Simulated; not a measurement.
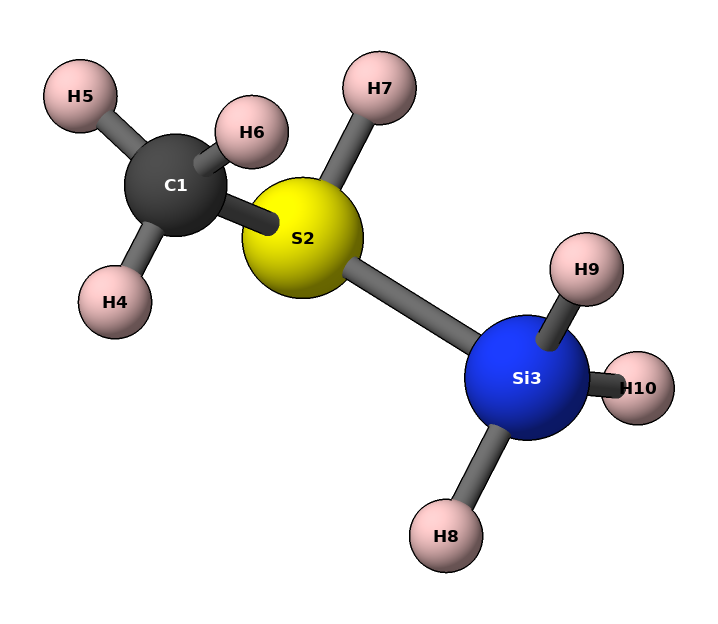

The questions are on Mulliken charges. State: charge +1, singlet. The computed structure is the end point of a PBE-D4/def2-SVP optimisation. No frequency run is at hand to confirm it as a minimum. Method: RKS PBE-D4/def2-SVP.

Q: Which atom carries the highest charge (most positive or least negative)?

A: Si3 (0.33 e).

Q: And the lowest?

A: C1 (−0.18 e).

Give the Mulliken charges atom by atom.

| atom | value (e) |
| --- | --- |
| C1 | −0.18 |
| S2 | 0.05 |
| Si3 | 0.33 |
| H4 | 0.16 |
| H5 | 0.16 |
| H6 | 0.14 |
| H7 | 0.18 |
| H8 | 0.05 |
| H9 | 0.04 |
| H10 | 0.06 |

Mulliken values depend strongly on the basis set and can even reverse the polarity of a bond.

Timing: the run behind this (10 atoms in its input) needed 22 s (wall time) on 2 threads of Arm Neoverse N1. The host was shared with other jobs. The program was a development build.
